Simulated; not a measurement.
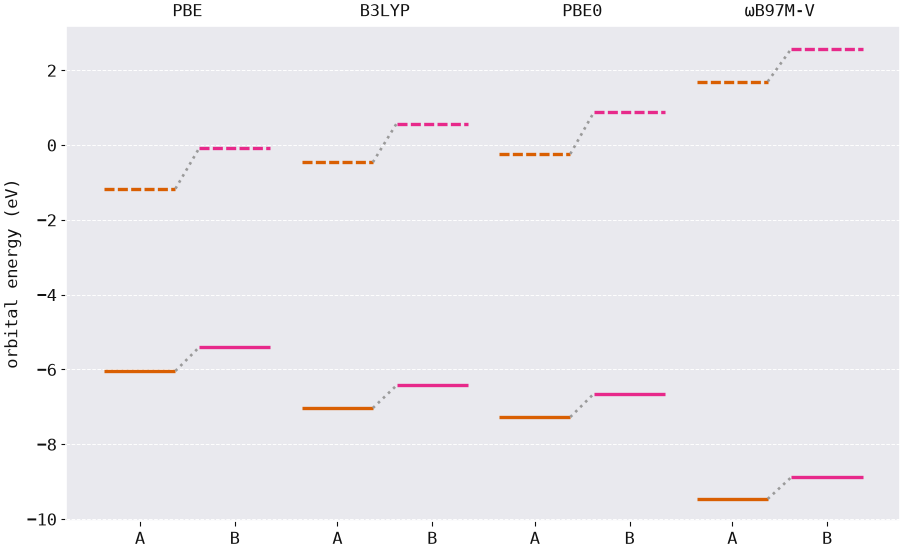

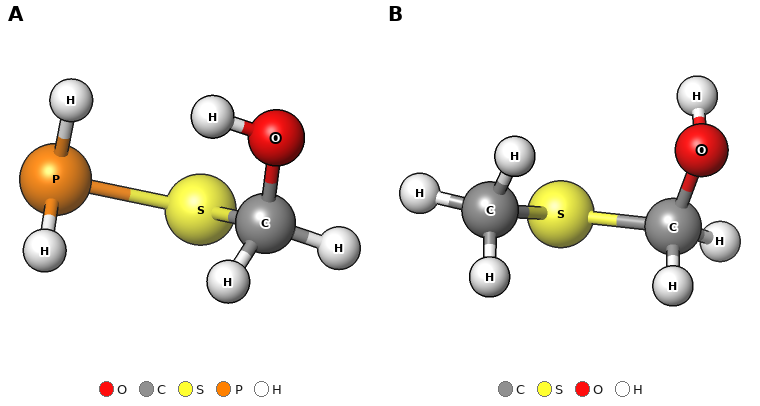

One change: A, CH₅OPS (SMILES OCSP), becomes B, C₂H₆OS (SMILES CSCO). PH₂ on S is replaced by CH₃. HOMO (solid) and LUMO (dashed) computed in def2-TZVPP at PBE0-D4/def2-TZVP geometries, both minima by their frequencies, gas phase. Empty levels above zero depend strongly on the basis.

> What does the change do to HOMO and LUMO?

PBE: the HOMO rises by 0.63 eV, the LUMO rises by 1.08 eV, and the separation goes from 4.87 to 5.32 eV. B3LYP: the HOMO rises by 0.60 eV, the LUMO rises by 1.03 eV, and the separation goes from 6.57 to 7.00 eV. PBE0: the HOMO rises by 0.63 eV, the LUMO rises by 1.12 eV, and the separation goes from 7.03 to 7.53 eV. ωB97M-V: the HOMO rises by 0.58 eV, the LUMO rises by 0.88 eV, and the separation goes from 11.16 to 11.46 eV.

> Do the functionals agree on the effect?

They agree on the direction for both levels; the HOMO shift lies between 0.58 and 0.63 eV and the LUMO shift between 0.88 and 1.12 eV, while the separations themselves differ by up to 6.3 eV between functionals.

Caveats: one conformer of each flexible molecule.
